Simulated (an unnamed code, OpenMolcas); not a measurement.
**How methods differ on SiAsNH6 (SMILES N[AsH][SiH3])**

The species is SiAsNH6 (9 atoms), meant as a singlet with charge 0. SMILES: `N[AsH][SiH3]`. The shape is that of a PBE0-D4/def2-TZVP optimisation. This is one conformer, not always the lowest.

```xyz
9

N    -1.1011    0.7190   -1.1456
As    0.7351    0.4381   -0.9889
Si    0.5573   -1.0647    0.8286
H    -1.3037    1.2914   -1.9543
H    -1.5253    1.1443   -0.3323
H     1.1441    1.5926   -0.0598
H     1.8895   -1.1940    1.4779
H     0.1239   -2.3933    0.3267
H    -0.4312   -0.5797    1.8306
```

Each level gives the energy change with the N1–H5 bond stretched from 1.011 to 2.224 Å (eV). The values are calculated.

```json
{"level": "HF/def2-SVP (restricted)", "kind": "Hartree–Fock", "program": "unnamed code", "value (eV)": "6.19", "CPU time (all runs)": "9.9 s"}
{"level": "BLYP/def2-SVP (restricted)", "kind": "GGA", "program": "unnamed code", "value (eV)": "4.32", "CPU time (all runs)": "4.9 s"}
{"level": "TPSS/def2-SVP (restricted)", "kind": "meta-GGA", "program": "OpenMolcas", "value (eV)": "4.58"}
{"level": "M06-2X/def2-SVP (restricted)", "kind": "hybrid meta-GGA", "program": "OpenMolcas", "value (eV)": "5.34"}
{"level": "CAM-B3LYP/def2-SVP (restricted)", "kind": "range-separated hybrid", "program": "unnamed code", "value (eV)": "5.25", "CPU time (all runs)": "7 s"}
{"level": "PBE-QIDH/def2-SVP (restricted)", "kind": "double hybrid", "program": "unnamed code", "value (eV)": "5.36", "CPU time (all runs)": "8.3 s"}
{"level": "RPA@PBE/def2-SVP (restricted)", "kind": "RPA", "program": "unnamed code", "value (eV)": "4.47", "CPU time (all runs)": "13 s"}
{"level": "CCSD/def2-SVP (restricted)", "kind": "coupled cluster or CI", "program": "unnamed code", "value (eV)": "4.65", "CPU time (all runs)": "18 s"}
```

All-electron rows without a relativistic Hamiltonian named are non-relativistic. The first shape isn't each level's own minimum. The values span 4.32 to 6.19 eV. In the correlated wave-function rows the outer d shell of As is correlated, in sets not made for it. CPU times are rough (shared hosts, several kinds of processor).

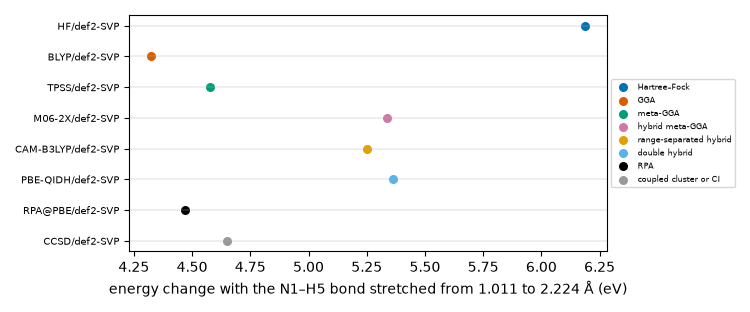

The values of the table, level by level.

Hardware used for the timed runs behind this: one thread of AMD EPYC 9R45 (Zen 5) or Intel Xeon Platinum 8488C (Sapphire Rapids). The machines were shared with other jobs. The unnamed code was a development build.
